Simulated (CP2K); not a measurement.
**CH6N2 (methylhydrazine): B3LYP/6-31G(d) (spherical functions)**

Aim: the vertical singlet–triplet gap of CH6N2 (methylhydrazine) at B3LYP/6-31G* (spherical functions), from 2 runs. 

Program for the calculation: CP2K 2026.2.

1 further run of the same task is left out (set aside as unsound or not needed).

## Step 1: The system as given

The species is CH6N2 (9 atoms), meant as a singlet with charge 0. SMILES: `CNN`. The shape is that of a PBE0-D4/def2-TZVP optimisation. This is one conformer, not always the lowest.

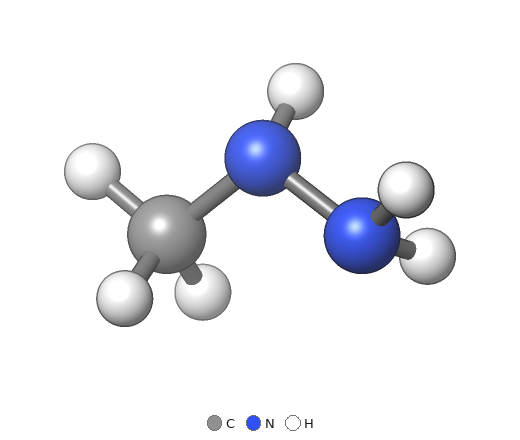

The structure, seen from a chosen angle (carbon grey, nitrogen blue, hydrogen white).

## Step 2: A single-point energy at B3LYP/6-31G(d) (spherical functions)

run.inp reads:

```
&GLOBAL
  PROJECT run
  RUN_TYPE ENERGY
  PRINT_LEVEL MEDIUM
&END

&FORCE_EVAL
  METHOD QUICKSTEP
  &DFT
    BASIS_SET_FILE_NAME ./6_31gs.basis
    POTENTIAL_FILE_NAME POTENTIAL
    &QS
      METHOD GAPW
      EPS_DEFAULT 1.0E-10
    &END
    &MGRID
      CUTOFF 280
      REL_CUTOFF 50
      NGRIDS 4
    &END
    &POISSON
      PERIODIC NONE
      POISSON_SOLVER MULTIPOLE
    &END
    &SCF
      SCF_GUESS ATOMIC
      EPS_SCF 1.0E-07
      MAX_SCF 100
      ADDED_MOS 10
      &DIAGONALIZATION
        ALGORITHM STANDARD
      &END
      &MIXING
        METHOD DIRECT_P_MIXING
        ALPHA 0.4
      &END
    &END
    &XC
      &XC_FUNCTIONAL
        &HYB_GGA_XC_B3LYP
        &END
      &END
      &HF
        FRACTION 0.2
        &SCREENING
          EPS_SCHWARZ 1.0E-10
        &END
        &MEMORY
          MAX_MEMORY 1050
        &END
      &END
    &END
    &PRINT
      &MOMENTS
        PERIODIC F
        REFERENCE COM
        MAX_MOMENT 1
      &END
      &MO ON
        ENERGIES T
        OCCUPATION_NUMBERS T
        NDIGITS 6
        &EACH
          QS_SCF 0
        &END
        ADD_LAST NUMERIC
      &END
      &LOWDIN ON
      &END
      &HIRSHFELD OFF
      &END
    &END
  &END
  &SUBSYS
    &CELL
      ABC 9.6 10.3 9.6
      PERIODIC NONE
    &END
    &COORD
      C      4.228150     6.017150     4.220250
      N      5.477450     5.418750     4.630150
      N      5.247350     4.366250     5.542350
      H      3.521050     5.308050     3.760150
      H      4.437250     6.810750     3.498650
      H      3.741550     6.457350     5.091850
      H      5.986950     5.097550     3.812850
      H      5.025350     3.489250     5.076750
      H      6.078950     4.234050     6.101350
    &END
    &KIND C
      BASIS_SET 6-31Gs
      POTENTIAL ALL
      LEBEDEV_GRID 194
      RADIAL_GRID 100
    &END
    &KIND N
      BASIS_SET 6-31Gs
      POTENTIAL ALL
      LEBEDEV_GRID 194
      RADIAL_GRID 100
    &END
    &KIND H
      BASIS_SET 6-31Gs
      POTENTIAL ALL
      LEBEDEV_GRID 194
      RADIAL_GRID 100
    &END
  &END
&END
```

Command:

```sh
OMP_NUM_THREADS=1 cp2k.psmp -i run.inp > run.out 2>&1
```

What it wrote:

```text
CP2K| version string:                                       CP2K version 2026.2
[...]
 GLOBAL| Method name                                                        CP2K
[...]
 GLOBAL| Run type                                                         ENERGY
[...]
 DFT| Spin restricted Kohn-Sham (RKS) calculation                            RKS
 DFT| Multiplicity                                                             1
[...]
 DFT| Charge                                                                   0
[...]
 FUNCTIONAL| HYB_GGA_XC_B3LYP:
[...]
 QS| Method:                                                                GAPW
[...]
 QS| Density cutoff [a.u.]:                                                140.0
[...]
 QS| Relative density cutoff [a.u.]:                                        25.0
[...]
                             - Atoms:                                          9
[...]
                             - Spherical basis functions:                     54
[...]
 Number of electrons:                                                         26
[...]
     1 P_Mix/Diag. 0.40E+00    2.3     0.48116931      -151.7059427199 -1.52E+02
[...]
    14 DIIS/Diag.  0.25E-06    1.2     0.00000010      -151.1634848004  2.84E-14
  *** SCF run converged in    14 steps ***
[...]
  Overlap energy of the core charge distribution:               0.00000288745356
  Self energy of the core charge distribution:               -133.17474385863676
  Core Hamiltonian energy:                                    -18.71543635394011
  Hartree energy:                                              47.86360282789036
  Exchange-correlation energy:                                 -7.55232349319184
  Hartree-Fock Exchange energy:                                -4.11119013550079
[...]
                     Mulliken Population Analysis
 #  Atom  Element  Kind  Atomic population                           Net charge
       1     C        1          6.274346                             -0.274346
       2     N        2          7.426897                             -0.426897
       3     N        2          7.595094                             -0.595094
       4     H        3          0.888386                              0.111614
       5     H        3          0.862147                              0.137853
       6     H        3          0.835736                              0.164264
       7     H        3          0.715243                              0.284757
       8     H        3          0.716411                              0.283589
       9     H        3          0.685739                              0.314261
 # Total charge                             26.000000                 -0.000000
[...]
  Dipole moment [Debye]
    X=  0.6305696E+00 Y= -0.1332070E+01 Z= -0.1344041E+01  Total=      1.9946112
 ENERGY| Total FORCE_EVAL ( QS ) energy [hartree]           -151.163484800393746
[...]
```

Wall time 19 s (1 thread of Arm Neoverse V1, shared host); peak memory 0.55 GiB.

## Step 3: The triplet at the same level

gas.inp reads:

```
&GLOBAL
 PROJECT gas
 RUN_TYPE ENERGY
 PRINT_LEVEL MEDIUM
&END GLOBAL

&FORCE_EVAL
 METHOD QUICKSTEP
 &DFT
  BASIS_SET_FILE_NAME ./6_31gs.basis
  POTENTIAL_FILE_NAME POTENTIAL
  MULTIPLICITY 3
  UKS T
  &QS
   METHOD GAPW
   EPS_DEFAULT 1.0E-10
  &END QS
  &MGRID
   CUTOFF 280
   REL_CUTOFF 50
   NGRIDS 4
  &END MGRID
  &POISSON
   PERIODIC NONE
   POISSON_SOLVER MULTIPOLE
  &END POISSON
  &SCF
   SCF_GUESS ATOMIC
   EPS_SCF 1.0E-07
   MAX_SCF 100
   ADDED_MOS 5
   &DIAGONALIZATION
    ALGORITHM STANDARD
   &END DIAGONALIZATION
   &MIXING
    METHOD DIRECT_P_MIXING
    ALPHA 0.4
   &END MIXING
  &END SCF
  &XC
   &XC_FUNCTIONAL
    &HYB_GGA_XC_B3LYP
    &END HYB_GGA_XC_B3LYP
   &END XC_FUNCTIONAL
   &HF
    FRACTION 0.2
    &SCREENING
     EPS_SCHWARZ 1.0E-10
    &END SCREENING
    &MEMORY
     MAX_MEMORY 1050
    &END MEMORY
   &END HF
  &END XC
  &PRINT
   &MOMENTS
    PERIODIC F
    REFERENCE COM
    MAX_MOMENT 1
   &END MOMENTS
   &MO ON
    ENERGIES T
    OCCUPATION_NUMBERS T
    NDIGITS 6
    &EACH
     QS_SCF 0
    &END EACH
    ADD_LAST NUMERIC
   &END MO
   &LOWDIN ON
   &END LOWDIN
   &HIRSHFELD OFF
   &END HIRSHFELD
  &END PRINT
 &END DFT
 &SUBSYS
  &CELL
   ABC 9.6 10.3 9.6
   PERIODIC NONE
  &END CELL
  &COORD
   C     -0.632300     0.772800    -0.416900
   N      0.617000     0.174400    -0.007000
   N      0.386900    -0.878100     0.905200
   H     -1.339400     0.063700    -0.877000
   H     -0.423200     1.566400    -1.138500
   H     -1.118900     1.213000     0.454700
   H      1.126500    -0.146800    -0.824300
   H      0.164900    -1.755100     0.439600
   H      1.218500    -1.010300     1.464200
  &END COORD
  &TOPOLOGY
   &CENTER_COORDINATES
   &END CENTER_COORDINATES
  &END TOPOLOGY
  &KIND C
   BASIS_SET 6-31Gs
   POTENTIAL ALL
   LEBEDEV_GRID 194
   RADIAL_GRID 100
  &END KIND
  &KIND N
   BASIS_SET 6-31Gs
   POTENTIAL ALL
   LEBEDEV_GRID 194
   RADIAL_GRID 100
  &END KIND
  &KIND H
   BASIS_SET 6-31Gs
   POTENTIAL ALL
   LEBEDEV_GRID 194
   RADIAL_GRID 100
  &END KIND
 &END SUBSYS
&END FORCE_EVAL
```

Command:

```sh
OMP_NUM_THREADS=1 cp2k.psmp -i gas.inp > gas.out 2>&1
```

What it wrote:

```text
CP2K| version string:                                       CP2K version 2026.2
[...]
 GLOBAL| Method name                                                        CP2K
[...]
 GLOBAL| Run type                                                         ENERGY
[...]
 DFT| Spin unrestricted (spin-polarized) Kohn-Sham calculation               UKS
 DFT| Multiplicity                                                             3
[...]
 DFT| Charge                                                                   0
[...]
 FUNCTIONAL| HYB_GGA_XC_B3LYP:
[...]
 QS| Method:                                                                GAPW
[...]
 QS| Density cutoff [a.u.]:                                                140.0
[...]
 QS| Relative density cutoff [a.u.]:                                        25.0
[...]
                             - Atoms:                                          9
[...]
                             - Spherical basis functions:                     54
[...]
 Number of electrons:                                                         14
[...]
     1 P_Mix/Diag. 0.40E+00    3.2     0.84288927      -151.7461163657 -1.52E+02
[...]
    35 DIIS/Diag.  0.78E-07    2.3     0.00000004      -150.9183309678  3.13E-13
  *** SCF run converged in    35 steps ***
[...]
  Overlap energy of the core charge distribution:               0.00000288745356
  Self energy of the core charge distribution:               -133.17474385863676
  Core Hamiltonian energy:                                    -18.74595534936370
  Hartree energy:                                              48.01791762632952
  Exchange-correlation energy:                                 -7.46257200018744
  Hartree-Fock Exchange energy:                                -4.07845385811885
[...]
  Ideal and single determinant S**2 :                    2.000000       2.003568
[...]
                     Mulliken Population Analysis
 #  Atom  Element  Kind  Atomic population (alpha,beta) Net charge  Spin moment
       1     C        1         3.161021     3.161049    -0.322070    -0.000028
       2     N        2         3.818721     3.225716    -0.044437     0.593004
       3     N        2         3.757301     3.637520    -0.394822     0.119781
       4     H        3         0.467077     0.361157     0.171766     0.105920
       5     H        3         0.458512     0.399349     0.142138     0.059163
       6     H        3         0.422184     0.390123     0.187693     0.032061
       7     H        3         0.813428     0.247631    -0.061059     0.565797
       8     H        3         0.644351     0.258775     0.096874     0.385577
       9     H        3         0.457404     0.318680     0.223916     0.138724
 # Total charge and spin       14.000000    12.000000    -0.000000     2.000000
[...]
  Dipole moment [Debye]
    X= -0.7995728E+00 Y=  0.1072684E+01 Z=  0.4105544E+00  Total=      1.3994722
 ENERGY| Total FORCE_EVAL ( QS ) energy [hartree]           -150.918330967822101
[...]
```

Wall time 78 s (1 thread of Arm Neoverse V1, shared host); peak memory 0.67 GiB.

## Step 4: Outcome

Level: B3LYP/6-31G* (spherical functions).

| quantity | value |
| --- | --- |
| singlet: total energy | -151.16348 Eh |
| singlet: dipole moment | 1.99 D |
| singlet: HOMO energy | -5.98 eV |
| singlet: LUMO energy | 2.13 eV |
| singlet: HOMO–LUMO gap | 8.11 eV |
| triplet: total energy | -150.91833 Eh |
| triplet: dipole moment | 1.40 D |
| triplet: HOMO energy (highest over α and β) | 0.02 eV |
| triplet: ⟨S²⟩ | 2.004 |
| vertical energy of the triplet above the singlet | 6.671 eV |

**Reading.** At this shape the triplet lies 6.67 eV (154 kcal/mol) above the singlet.
